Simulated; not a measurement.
# C16H10 (pyr): levels of theory

The task, for C16H10 (pyr): compare levels of theory; the runs are relaxing the atoms and single point.

Method: DFT custom functional, Gaussian basis def2-SVP, and further levels as typed in the inputs.

**1. Starting point**

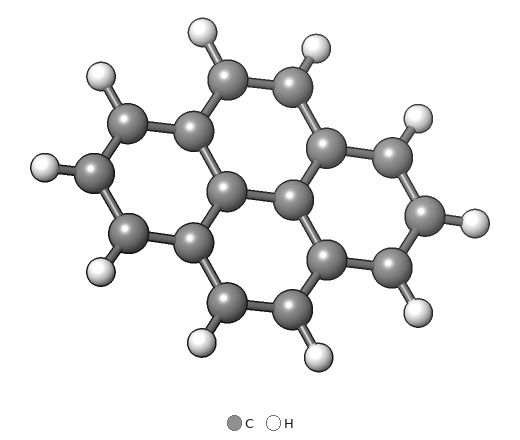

The starting structure, seen from a chosen angle (carbon grey, hydrogen white).

Structure file:

```xyz
26

C     3.5119   -0.1510    0.3445
C     2.7314   -1.3343    0.2528
C     1.3540   -1.2924    0.1186
C     0.5857   -2.4706    0.0388
C    -0.7899   -2.3786   -0.1061
C    -1.4638   -1.1665   -0.1732
C    -2.8437   -1.0934   -0.3064
C    -3.4960    0.1702   -0.3411
C    -2.7602    1.3244   -0.2501
C    -1.3564    1.2785   -0.1213
C    -0.5830    2.4772   -0.0424
C     0.7925    2.3877    0.0824
C     1.4505    1.1508    0.1689
C     2.8523    1.0662    0.3010
C     0.7009   -0.0488    0.0633
C    -0.7103    0.0226   -0.0690
H     4.5521   -0.2060    0.4599
H     3.2772   -2.2757    0.3078
H     1.0862   -3.4436    0.0747
H    -1.3799   -3.3303   -0.1921
H    -3.4416   -1.9746   -0.3661
H    -4.5569    0.1966   -0.4483
H    -3.2671    2.2761   -0.2922
H    -1.0520    3.4222   -0.0572
H     1.3597    3.3420    0.1778
H     3.4588    1.9944    0.3666
```

**2. Relaxing the atoms: C16H10 (pyr)**

The input, input.yaml:

```yaml
crystal:
  periodic: [false, false, false]
  atoms:
    - { symbol: C, position_ang: [3.51187628, -0.1509749, 0.34447497] }
    - { symbol: C, position_ang: [2.73135507, -1.33432388, 0.25283241] }
    - { symbol: C, position_ang: [1.35395259, -1.29242001, 0.11859182] }
    - { symbol: C, position_ang: [0.58572782, -2.47062865, 0.03882622] }
    - { symbol: C, position_ang: [-0.78993682, -2.37862427, -0.10610966] }
    - { symbol: C, position_ang: [-1.46382677, -1.1664636, -0.17315477] }
    - { symbol: C, position_ang: [-2.84374633, -1.09344068, -0.30637047] }
    - { symbol: C, position_ang: [-3.4960465, 0.17020148, -0.34114284] }
    - { symbol: C, position_ang: [-2.76022785, 1.32442007, -0.25013755] }
    - { symbol: C, position_ang: [-1.35638513, 1.27846164, -0.12133031] }
    - { symbol: C, position_ang: [-0.58304944, 2.47724111, -0.04241123] }
    - { symbol: C, position_ang: [0.79248583, 2.38768234, 0.08241917] }
    - { symbol: C, position_ang: [1.45054208, 1.15077124, 0.16891978] }
    - { symbol: C, position_ang: [2.85225086, 1.06619715, 0.30099675] }
    - { symbol: C, position_ang: [0.70085729, -0.04875141, 0.0632835] }
    - { symbol: C, position_ang: [-0.71030594, 0.02258118, -0.06896286] }
    - { symbol: H, position_ang: [4.55214742, -0.20604762, 0.45989183] }
    - { symbol: H, position_ang: [3.27717798, -2.27565813, 0.30781391] }
    - { symbol: H, position_ang: [1.08623543, -3.44364301, 0.07468833] }
    - { symbol: H, position_ang: [-1.3798989, -3.33031885, -0.19208472] }
    - { symbol: H, position_ang: [-3.44157852, -1.97461262, -0.36609415] }
    - { symbol: H, position_ang: [-4.55688355, 0.19661272, -0.44825383] }
    - { symbol: H, position_ang: [-3.26712054, 2.27609805, -0.29224053] }
    - { symbol: H, position_ang: [-1.05195022, 3.42221069, -0.05722662] }
    - { symbol: H, position_ang: [1.35973493, 3.34199627, 0.17777788] }
    - { symbol: H, position_ang: [3.45882216, 1.99438163, 0.36661087] }
basis:
  gaussian: { orbitals: def2-SVP }
hamiltonian:
  xc: { name: B3LYP }
relax:
  f_tol: 0.015
  max_steps: 80
output:
  orbitals: {}
```

Command:

```bash
> dft run input.yaml --threads 4 --pin off --max-ram 10240MiB --backend cpu --events-out ev --progress --plain --runs-dir out
```

Output:

```text
Warning: RAYON_NUM_THREADS=4 ignored (pool sized by the plan → 4); use --threads N
The last accepted step is kept in <dir> (removed where the run ends without a failure and the disk answers)
Engine: dft, x86_64-unknown-linux-gnu
Functional definition: B3LYP
  parameter a0 = 0.2
  parameter ax = 0.72
  parameter ac = 0.81
  exchange = (1 - a0 - ax)*slater_x + ax*b88_x + a0*exact_x
  correlation = (1 - ac)*vwn_rpa_c + ac*lyp_c
3240 factors; integrals over basis functions are off by at most 4.0e-4 eV
mean field evaluation 1: about -16729.5827 eV, gradient 6.9e1 eV
mean field evaluation 2: about -16731.0301 eV, gradient 6.8e1 eV
mean field evaluation 4: about -16743.5412 eV, gradient 6.3e0 eV
mean field evaluation 8: about -16743.7547 eV, gradient 1.9e-1 eV
mean field evaluation 16: about -16743.7548 eV, gradient 9.1e-5 eV
mean field -16743.75478331 eV, -615.3216389619 hartree, gradient 3.0e-5 eV, S^2 0.000000; 0 other end points of the search recorded, 0 dependent functions left out
the calculation of the forces begins
reference -16743.75510286 eV, -615.3216507053 hartree; 53, 53 occupied and 221, 221 virtual orbitals, 3240 factors
relax step   1: F+E_penalty+E_count = -16743.75478331 eV  Δ(F+E_penalty+E_count) = +0.000e0 eV  max|allowed force component| = 3.142e0 eV/Å  Δτ_max = 0.0000 Å  (31 SCF iters, accepted)
these checks for a lower state are left out or cut short: starts, cluster_reference, orbital_swaps, neighbouring_geometries, increment
3240 factors; integrals over basis functions are off by at most 4.0e-4 eV
mean field -16744.08409634 eV, -615.3337409925 hartree, gradient 1.1e-5 eV, S^2 0.000000; 0 other end points of the search recorded, 0 dependent functions left out
the calculation of the forces begins
reference -16744.08441786 eV, -615.3337528083 hartree; 53, 53 occupied and 221, 221 virtual orbitals, 3240 factors
relax step   2: F+E_penalty+E_count = -16744.08409634 eV  Δ(F+E_penalty+E_count) = -3.293e-1 eV  max|allowed force component| = 1.085e0 eV/Å  Δτ_max = 0.0468 Å  (34 SCF iters, accepted)
these checks for a lower state are left out or cut short: starts, cluster_reference, orbital_swaps, neighbouring_geometries, increment
3240 factors; integrals over basis functions are off by at most 4.0e-4 eV
mean field evaluation 32: about -16744.1363 eV, gradient 2.5e-5 eV
mean field -16744.13626831 eV, -615.3356582771 hartree, gradient 2.5e-5 eV, S^2 0.000000; 0 other end points of the search recorded, 0 dependent functions left out
the calculation of the forces begins
reference -16744.13659031 eV, -615.3356701104 hartree; 53, 53 occupied and 221, 221 virtual orbitals, 3240 factors
relax step   3: F+E_penalty+E_count = -16744.13626831 eV  Δ(F+E_penalty+E_count) = -5.217e-2 eV  max|allowed force component| = 2.259e-1 eV/Å  Δτ_max = 0.0318 Å  (34 SCF iters, accepted)
these checks for a lower state are left out or cut short: starts, cluster_reference, orbital_swaps, neighbouring_geometries, increment
3240 factors; integrals over basis functions are off by at most 4.0e-4 eV
mean field -16744.13929491 eV, -615.3357695027 hartree, gradient 1.4e-5 eV, S^2 0.000000; 0 other end points of the search recorded, 0 dependent functions left out
the calculation of the forces begins
reference -16744.13961705 eV, -615.3357813410 hartree; 53, 53 occupied and 221, 221 virtual orbitals, 3240 factors
relax step   4: F+E_penalty+E_count = -16744.13929491 eV  Δ(F+E_penalty+E_count) = -3.027e-3 eV  max|allowed force component| = 1.834e-2 eV/Å  Δτ_max = 0.0186 Å  (35 SCF iters, accepted)
these checks for a lower state are left out or cut short: starts, cluster_reference, orbital_swaps, neighbouring_geometries, increment
3240 factors; integrals over basis functions are off by at most 4.0e-4 eV
mean field -16744.13931856 eV, -615.3357703717 hartree, gradient 6.2e-5 eV, S^2 0.000000; 0 other end points of the search recorded, 0 dependent functions left out
the calculation of the forces begins
reference -16744.13964068 eV, -615.3357822097 hartree; 53, 53 occupied and 221, 221 virtual orbitals, 3240 factors
relax step   5: F+E_penalty+E_count = -16744.13931856 eV  Δ(F+E_penalty+E_count) = -2.365e-5 eV  max|allowed force component| = 1.917e-3 eV/Å  Δτ_max = 0.0021 Å  (24 SCF iters, accepted)
3240 factors; integrals over basis functions are off by at most 4.0e-4 eV
mean field -16744.13931856 eV, -615.3357703717 hartree, gradient 6.2e-5 eV, S^2 0.000000; 1 other end points of the search recorded, 0 dependent functions left out
the calculation of the forces begins
reference -16744.13964068 eV, -615.3357822097 hartree; 53, 53 occupied and 221, 221 virtual orbitals, 3240 factors
Total energy: -16744.13964068 eV, -615.3357822097 hartree
Atom 0 at     3.509956    -0.158744     0.348996 Å, force    -0.000349     0.000246    -0.000464 eV/Å
Atom 1 at     2.769991    -1.339327     0.260873 Å, force     0.000331     0.000499     0.000032 eV/Å
Atom 2 at     1.370509    -1.302722     0.121097 Å, force     0.001608     0.000077     0.000303 eV/Å
Atom 3 at     0.572608    -2.497477     0.027185 Å, force     0.000667     0.000039    -0.000014 eV/Å
Atom 4 at    -0.783604    -2.436964    -0.107718 Å, force    -0.001377     0.000272    -0.000006 eV/Å
Atom 5 at    -1.475922    -1.175726    -0.161991 Å, force    -0.000730    -0.000979     0.000180 eV/Å
Atom 6 at    -2.873224    -1.087630    -0.300429 Å, force    -0.000731     0.001207     0.000276 eV/Å
Atom 7 at    -3.509096     0.154311    -0.348948 Å, force     0.000674    -0.000161     0.000454 eV/Å
Atom 8 at    -2.769156     1.334926    -0.260900 Å, force    -0.000262    -0.000975    -0.000135 eV/Å
Atom 9 at    -1.369584     1.298375    -0.121879 Å, force    -0.001917    -0.000326    -0.000117 eV/Å
Atom 10 at    -0.571634     2.493118    -0.028289 Å, force     0.000087     0.000014    -0.000225 eV/Å
Atom 11 at     0.784628     2.432596     0.106278 Å, force     0.000564     0.000276     0.000188 eV/Å
Atom 12 at     1.476934     1.171388     0.160875 Å, force     0.001119    -0.000082    -0.000616 eV/Å
Atom 13 at     2.874205     1.083234     0.299796 Å, force     0.000369    -0.000971     0.000076 eV/Å
Atom 14 at     0.710909    -0.033867     0.070043 Å, force    -0.000382     0.000256     0.000527 eV/Å
Atom 15 at    -0.709923     0.029533    -0.071177 Å, force     0.000560    -0.000041    -0.000046 eV/Å
Atom 16 at     4.596493    -0.207227     0.457410 Å, force    -0.000334     0.000014    -0.000246 eV/Å
Atom 17 at     3.275679    -2.307918     0.300075 Å, force     0.000117     0.000099     0.000202 eV/Å
Atom 18 at     1.080618    -3.464967     0.066617 Å, force     0.000044     0.000140    -0.000021 eV/Å
Atom 19 at    -1.372768    -3.355503    -0.177382 Å, force     0.000176     0.000259    -0.000174 eV/Å
Atom 20 at    -3.460126    -2.007484    -0.369882 Å, force    -0.000125    -0.000135    -0.000336 eV/Å
Atom 21 at    -4.595702     0.202680    -0.456712 Å, force     0.000354     0.000389     0.000100 eV/Å
Atom 22 at    -3.274958     2.303473    -0.299439 Å, force    -0.000090     0.000266    -0.000698 eV/Å
Atom 23 at    -1.079561     3.460650    -0.067749 Å, force    -0.000358    -0.000285    -0.000007 eV/Å
Atom 24 at     1.373777     3.351167     0.175506 Å, force     0.000134    -0.000105     0.000663 eV/Å
Atom 25 at     3.461162     2.003054     0.369349 Å, force    -0.000152     0.000007     0.000106 eV/Å
Dipole moment:    -0.000011    -0.000013     0.000101 e Å
```

It took 1.7 min on 4 threads of Intel Xeon Platinum 8259CL at 2.50GHz (Skylake/Cascade Lake), shared host; peak memory 1.7 GiB.

Step by step:

| step | energy from step 1 (eV) | largest force component (eV/Å) |
| --- | --- | --- |
| 1 | 0.0000 | 3.1416 |
| 2 | -0.3293 | 1.0848 |
| 3 | -0.3815 | 0.2259 |
| 4 | -0.3845 | 0.0183 |
| 5 | -0.3845 | 0.0019 |

Step 1 is the start.

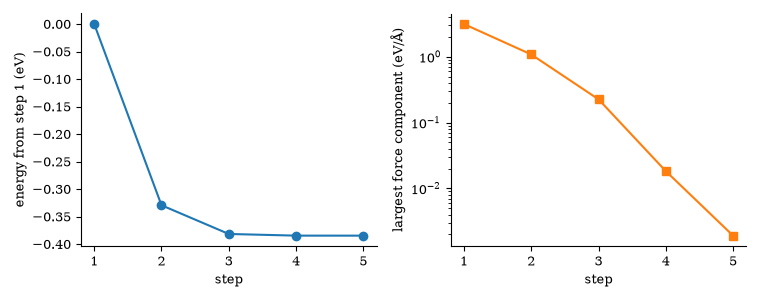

Energy and largest force along the relaxation.

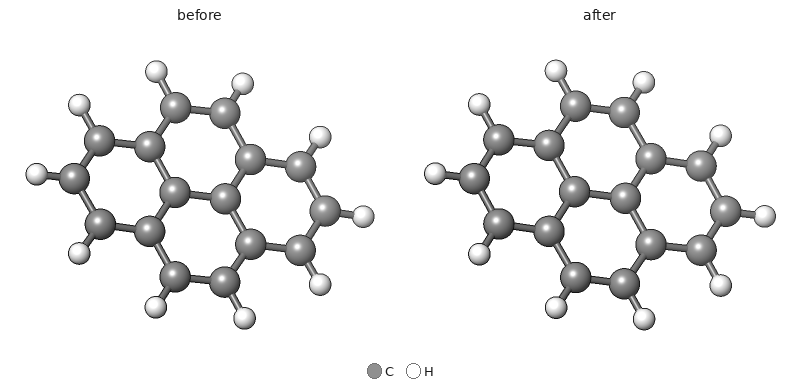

The structure before (left) and after (right) the relaxation, drawn at the same scale.

Before: Bond lengths (14 of 29 bonds, heavy atoms first): C1–C2 1.421 Å, C2–C3 1.385 Å, C3–C4 1.409 Å, C4–C5 1.386 Å, C5–C6 1.389 Å, C6–C7 1.388 Å, C7–C8 1.422 Å, C8–C9 1.372 Å, C9–C10 1.410 Å, C10–C11 1.429 Å, C11–C12 1.384 Å, C12–C13 1.404 Å, C1–C14 1.385 Å, C13–C14 1.410 Å. Angles (14 of 48 angles, heavy atoms first): C1–C2–C3 121.8°, C2–C1–C14 117.9°, C2–C3–C4 121.5°, C2–C3–C15 119.5°, C4–C3–C15 119.0°, C3–C4–C5 119.4°, C4–C5–C6 123.0°, C5–C6–C7 122.2°, C5–C6–C16 118.2°, C7–C6–C16 119.6°, C6–C7–C8 120.3°, C7–C8–C9 120.0°, C8–C9–C10 120.8°, C9–C10–C11 121.1°.

After: Bond lengths (14 of 29 bonds, heavy atoms first): C1–C2 1.396 Å, C2–C3 1.407 Å, C3–C4 1.440 Å, C4–C5 1.364 Å, C5–C6 1.440 Å, C6–C7 1.407 Å, C7–C8 1.396 Å, C8–C9 1.396 Å, C9–C10 1.407 Å, C10–C11 1.440 Å, C11–C12 1.364 Å, C12–C13 1.440 Å, C1–C14 1.396 Å, C13–C14 1.407 Å. Angles (14 of 48 angles, heavy atoms first): C1–C2–C3 120.8°, C2–C1–C14 120.6°, C2–C3–C4 122.4°, C2–C3–C15 119.0°, C4–C3–C15 118.6°, C3–C4–C5 121.4°, C4–C5–C6 121.4°, C5–C6–C7 122.4°, C5–C6–C16 118.6°, C7–C6–C16 119.0°, C6–C7–C8 120.8°, C7–C8–C9 120.6°, C8–C9–C10 120.8°, C9–C10–C11 122.4°.

[end of part 1 of 2]
